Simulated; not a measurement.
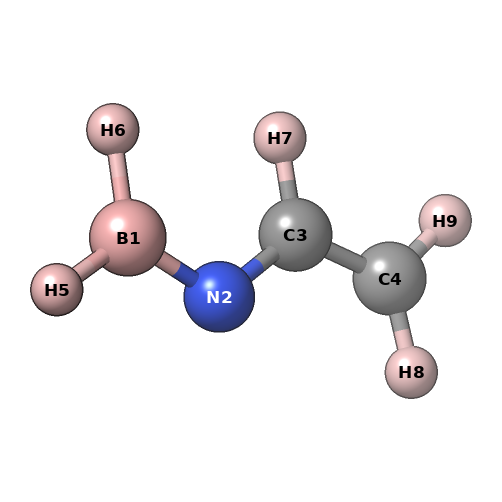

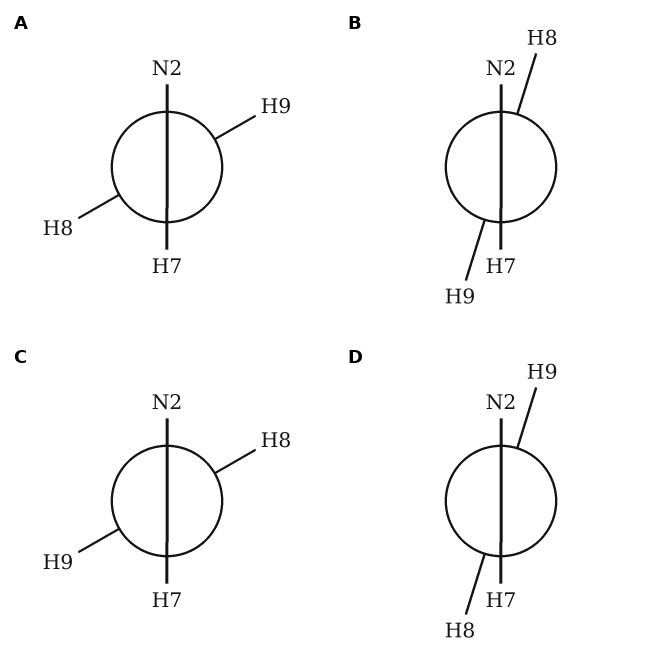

Atoms fade into the background with distance from the viewer. Bonds that would overlap in a projection are set slightly apart. State: charge −1, singlet. The geometry was computed by an optimisation with PBE0-D4/def2-TZVPD. No frequency run is at hand to confirm it as a minimum.

### Which Newman projection shows the view along C3–C4, with C3 in front?

B. The torsion angle N2–C3–C4–H8 is 0°, synperiplanar (eclipsed).

Run time: the PBE0-D4/def2-TZVPD relaxation behind this (9 atoms in its input) took 28 s on 2 threads of Intel Xeon Platinum 8259CL. The host was shared with other jobs. The program was a development build.
